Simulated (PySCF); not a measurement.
**Run report: B3N2H9O2, excited-state calculation**

System: B3N2H9O2.
Method: TDDFT B97-D/6-31G, vertical, gas phase, core orbitals frozen in the response (PySCF 2.14.0).

The geometry comes from this level: GFN2-xTB. It belongs to a series of runs on one base structure; here: B97-D/6-31G; 6 states; grid level 3; conv 1e-06.

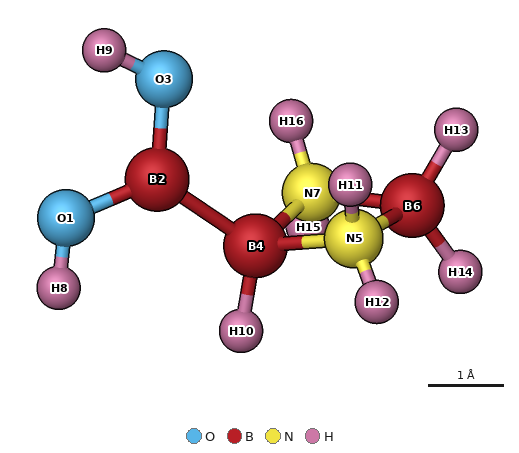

**Figure 1.** The input geometry (ball-and-stick view, seen at a tilt; atoms are numbered from 1 in the order of the input).

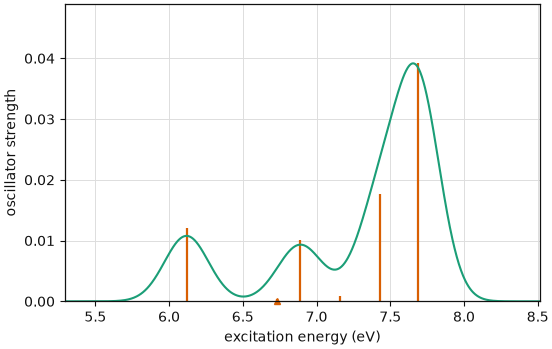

**Figure 2.** Computed excitations as sticks (degenerate states added up, dark ones marked on the axis), with a Gaussian envelope of 0.35 eV full width at half maximum, scaled to the tallest. Of the 6 states the lowest lies at 6.12 eV (f = 0.012); the strongest line is at 7.69 eV, or 161 nm (f = 0.039).

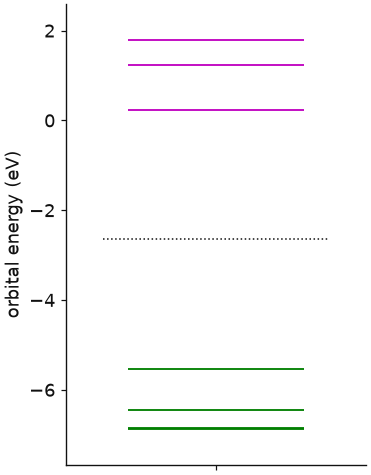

**Figure 3.** Orbital energies near the frontier; the dotted line parts filled from empty levels, and levels within 0.02 eV of each other stand side by side. Highest filled −5.53 eV, lowest empty 0.23 eV, 5.76 eV apart.

The input and output of the run follow.

Input file:
```
{"job": {"kind": "uv", "xc": "B97-D", "basis": "6-31G", "nstates": 6, "ntriplets": 0, "tda": false, "scf": {"conv": 1e-06}, "grid": 3}, "charge": 0, "multiplicity": 1}
O      2.827298    -0.229165    -0.458017
B      1.574781     0.302255    -0.227539
O      1.463476     1.614520    -0.584293
B      0.238949    -0.537028     0.438695
N     -1.041200    -0.592207    -0.518696
B     -1.899250     0.001038     0.677349
N     -0.586199     0.312935     1.508197
H      2.939107    -1.142806    -0.206560
H      2.277461     1.973792    -0.943570
H      0.443239    -1.630646     0.877110
H     -0.975515     0.033811    -1.310042
H     -1.313420    -1.506018    -0.854530
H     -2.504430     0.978083     0.375177
H     -2.549142    -0.844196     1.199129
H     -0.568711    -0.017589     2.463257
H     -0.334042     1.292165     1.502450
```

The first line tells a small driver script what to run in PySCF; the rest is the geometry in Å.

Command:
```bash
OMP_NUM_THREADS=1 python <driver script> task.json out
```

What the program printed:
```
final grid: 186384 points
cycle   1  E = -339.5200037276  dE =  8.479e-01  |g| = 1.092e+00  |ddm| = 3.592e+00
cycle   2  E = -339.0376090129  dE =  4.824e-01  |g| = 1.894e+00  |ddm| = 2.927e+00
cycle   3  E = -339.7622224631  dE = -7.246e-01  |g| = 1.644e-01  |ddm| = 2.014e+00
cycle   4  E = -339.7694466697  dE = -7.224e-03  |g| = 5.655e-02  |ddm| = 2.661e-01
cycle   5  E = -339.7701654116  dE = -7.187e-04  |g| = 2.646e-02  |ddm| = 8.549e-02
cycle   6  E = -339.7703103036  dE = -1.449e-04  |g| = 6.081e-03  |ddm| = 2.551e-02
cycle   7  E = -339.7703179854  dE = -7.682e-06  |g| = 2.960e-03  |ddm| = 9.882e-03
cycle   8  E = -339.7703197603  dE = -1.775e-06  |g| = 4.070e-04  |ddm| = 2.732e-03
cycle   9  E = -339.7703197986  dE = -3.826e-08  |g| = 9.375e-05  |ddm| = 5.821e-04
converged SCF energy = -339.7703197986

Static polarisability (au): isotropic 54.135, principal 42.476 57.171 62.759

Singlet excitations
state   eV       nm        f      main configurations
  1   6.1184    202.6   0.01205   H->L 0.98
  2   6.7326    184.2   0.00037   H-1->L 0.99
  3   6.8893    180.0   0.01005   H->L+1 0.98
  4   7.1620    173.1   0.00080   H-3->L 0.87, H-2->L 0.12
  5   7.4297    166.9   0.01762   H->L+2 0.98
  6   7.6878    161.3   0.03917   H->L+3 0.83, H-2->L 0.12
```

Results in brief:

```csv
quantity,value
outcome,converged
total energy,−339.770320 hartree
HOMO,−5.53 eV
LUMO,0.23 eV
dipole moment,1.44 D
mean polarisability,54.14 a.u.
lowest excitation,6.12 eV
hardware,"1 CPU thread, shared host"
wall time,25 s
peak memory,0.49 GiB
```

Remarks:

Settings chosen away from the usual ones: B97-D/6-31G; 6 states; grid level 3; conv 1e-06.

Hardware used: one thread of Arm Neoverse N1. The machine was shared with other jobs.
